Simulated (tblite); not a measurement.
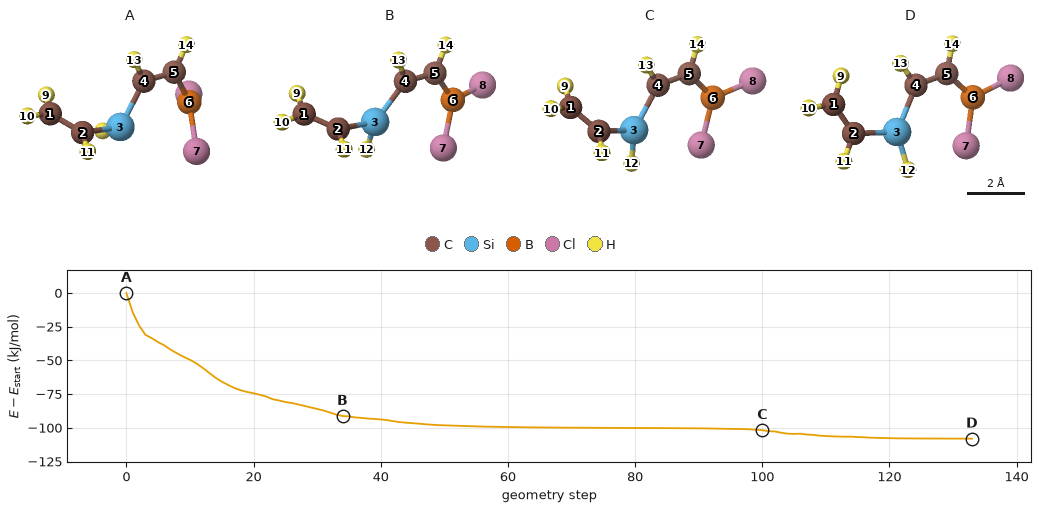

Frames of a relaxation of C4H6BCl2Si (multiplicity 2), marked on the history of the run. A ball-and-stick model, seen at a tilt.

Level of theory: GFN2-xTB geometry optimisation, gas phase in tblite. 

Q: What happens along the run?

A: H12 moves most after the best rigid fit: 1.94 Å. Largest moves by element: H 1.94 Å, Cl 1.76 Å, C 0.55 Å, B 0.28 Å, Si 0.22 Å. Some distances before and after: Si3–Cl7 3.026 → 3.182 Å, B6–Cl7 1.864 → 1.749 Å, B6–Cl8 1.830 → 1.743 Å, C5–B6 1.557 → 1.504 Å. Among the angles between lasting bonds that change: C4–Si3–H12 109.9° → 135.4°, C4–C5–B6 117.0° → 127.6°, Si3–C4–H13 121.6° → 113.7°. Among other motions, groups turn about C5–B6 by about 55°. The energy falls by 108.0 kJ/mol in 133 geometry steps. The run took 1.1 s on 1 thread of Arm Neoverse V2 (shared host). From step 0 to 34: Cl8 moves most (1.29 Å), energy −91.2 kJ/mol. From step 34 to 100: Cl and H atoms move most (0.63 Å), energy −10.5 kJ/mol. From step 100 to 133: H11 moves most (1.04 Å), energy −6.30 kJ/mol.
